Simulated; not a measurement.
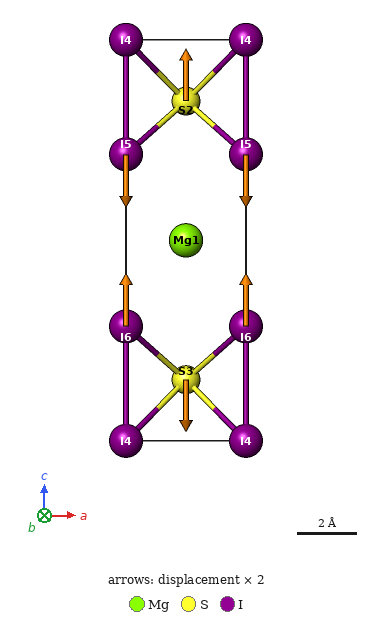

This is a relaxation of solid MgS₂I₃ (a generated structure, set up in P4/mmm) (coarse preliminary run). The starting structure is drawn; orange arrows show the displacements (the part carried along by the change of the cell is left out), magnified 2 times.

The picture is a ball-and-stick view of the cell of the calculation, seen along the b axis.

Theory: DFT PBE, scalar-relativistic, plane waves, PAW.

Input file:
```yaml
crystal:
  lattice:
    - [4.10030365, 0.0, 0.0]
    - [0.0, 4.10030365, 0.0]
    - [0.0, 0.0, 13.70652591]
  atoms:
    - { symbol: Mg, position: [0.5, 0.5, 0.5] }
    - { symbol: S, position: [0.5, 0.5, 0.84736025] }
    - { symbol: S, position: [0.5, 0.5, 0.15263975] }
    - { symbol: I, position: [0.0, 0.0, 0.0] }
    - { symbol: I, position: [0.0, 0.0, 0.71455228] }
    - { symbol: I, position: [0.0, 0.0, 0.28544772] }
basis:
  ecutwfc: 420
kpoints:
  mp_grid: { grid: [4, 4, 2] }
hamiltonian:
  xc: pbe
scf:
  occupations: { method: gaussian, width: 0.1 }
  lower_state_search: "off"
output:
  forces: true
  stress: true
  eigenvalues: true
relax:
  adjacent_minimum: "off"
  f_tol: 0.04
  max_steps: 70
  cell: { stress_tol: 0.4 }
```

Launched with:
```bash
dft run input.yaml --threads 1 --pin off --max-ram 2048MiB --backend cpu --events-out ev --progress --plain --runs-dir out
```

### Describe the change and its energy.

Over 12 accepted moves (13 points after the start) the energy falls by 5.067 eV per cell of the calculation. The largest force component goes from 0.17 to 0.033 eV/Å. The pressure goes from −4.98 to −0.01 GPa. The SCF was repeated once at an unchanged geometry on a basis and grid sized afresh for the cell, which shifted the energy by 1.9 meV per cell of the calculation at most. The largest moves relative to the cell, 0.92 Å, are those of I5 and I6. I6 goes along +c. By element the largest moves are I 0.92 Å, S 0.90 Å. Mg stays in place. The drawn cell changes as follows: a = b 4.100 → 3.975 Å (−3.1 %), c 13.707 → 12.705 Å (−7.3 %); the volume changes by −12.9 %. Among the contacts that change: S2–S3 4.184 → 2.075 Å, S2–I5 3.423 → 4.495 Å, Mg1–I5 4.130 → 3.342 Å, I4–I5 3.912 → 4.545 Å. New near contacts form: Mg1–I5 (4.13 → 3.34 Å), Mg1–I6 (4.13 → 3.34 Å), S2–S3 (4.18 → 2.08 Å). The space group stays P4/mmm (No. 123).

Limits of the set-up: the k-point mesh may be coarse for a cell with partly filled bands.

The PBE cell relaxation behind this (6 atoms in its input) took 1.9 min on one thread of Intel Xeon Platinum 8488C (Sapphire Rapids), with a peak memory of 0.56 GiB. The host was shared, and the program was a development build.
